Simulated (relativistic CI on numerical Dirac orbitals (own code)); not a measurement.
Run report: Tc⁴⁺, relativistic CI calculation

- system: Tc⁴⁺.
- method: Dirac-Coulomb-Breit CI, KLI orbitals optimised for each configuration, model QED (radiative potential, 1s self-energy scaled to tabulated hydrogen-like ionisation energies), valence Slater integrals scaled by 0.9, one configuration in a parametric crystal field (relativistic CI on numerical Dirac orbitals, in-house)

The input:
```
atom Tc  Z=43  charge=4  electrons=39
nucleus A=97  rms_radius_fm=4.4112
hamiltonian dirac-coulomb  breit=on  qed=on  c_scale=1
orbitals kli  potential=per-configuration
slater_scale 0.9
correlation none
mixing on
configurations
  [Kr] 4d3
end
crystal_field D3d 10Dq=28650 Dsigma=330 Dtau=-400
```

The program writes its results to a structured record and prints no log; tables and figures of this report are taken from that record.

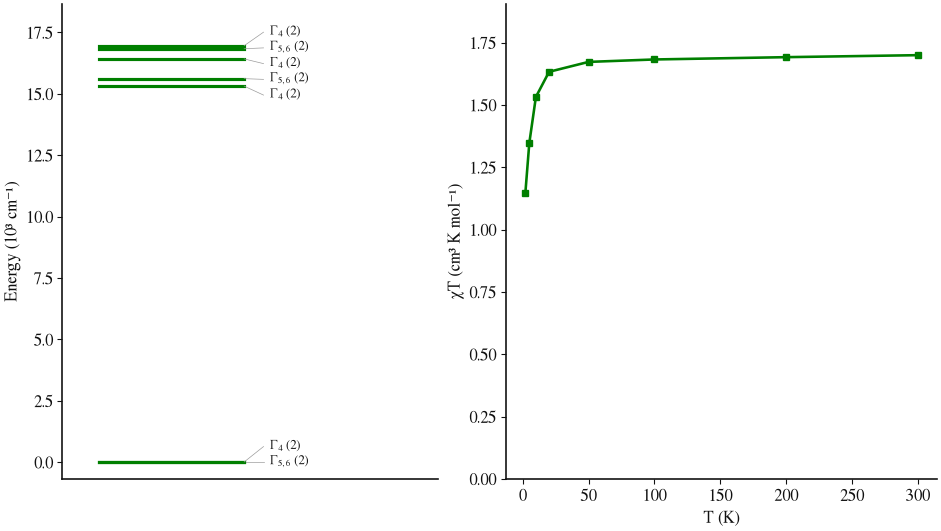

Tc⁴⁺ (4d³) in a field of D3d symmetry with 10Dq = 28,650, Dσ = 330, Dτ = −400 cm⁻¹. Labels give the double-group representation and, in brackets, the degeneracy; the lowest 7 of 60 levels are drawn. One open-shell configuration in a parametric field without covalency; powder susceptibility by Van Vleck's formula. The ground level is Γ₅,₆, a Kramers doublet, with total spin S = 1.50 (from expectation values); its principal g values, for an effective spin of 1/2, are 0.00, 0.00 and 5.66. The next level lies at 13 cm⁻¹ (Γ₄). The field lowers the ground state by 30,400 cm⁻¹ against the free ion. χT is 1.15 cm³ K mol⁻¹ at 2 K, 1.67 at 50 K and 1.70 at 300 K, an effective moment of 3.69 μB at room temperature.

Summary:

```tsv
quantity	value
outcome	converged
levels computed	60
hardware	1 CPU thread, shared host
```
